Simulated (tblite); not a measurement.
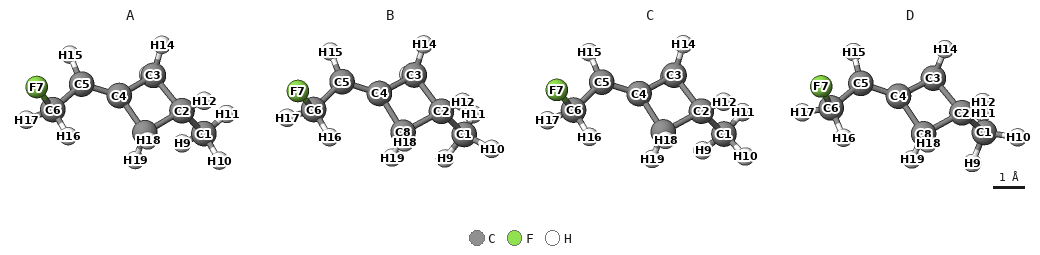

4 geometries from one relaxation of C$_{7}$H$_{11}$F, in shuffled order. Style: ball-and-stick. Shown at a tilt.

Theory: tblite 0.8.0, GFN2-xTB geometry optimisation, gas phase. 

Q: Put them in the order of the run, from the start to the converged end.

A: D, B, C, A. They are steps 0, 40, 48, 90, at +14.5 kcal/mol, +2.12 kcal/mol, +1.64 kcal/mol relative to the last. The energy falls by 14.5 kcal/mol in 90 geometry steps. The largest move after the best rigid fit is that of an H atom, 0.98 Å. By element the largest moves are H 0.98 Å, F 0.17 Å, C 0.11 Å. Near-neighbour distances that change, for instance: C–H 1.143 → 1.090 Å, C–C 1.511 → 1.545 Å, C–H 1.122 → 1.090 Å, C–C 1.465 → 1.495 Å. Among the angles between lasting bonds that change: C–C–H 108.6° → 116.4°, C–C–H 109.6° → 116.0°, C–C–H 121.5° → 115.4°. Groups turn about C–C by about 55°.

Timing: the GFN2-xTB geometry optimisation behind this (19 atoms in its input) took 0.85 s (wall time) on one thread of Arm Neoverse N1, with a peak memory of 0.18 GiB. The host was shared with other jobs.
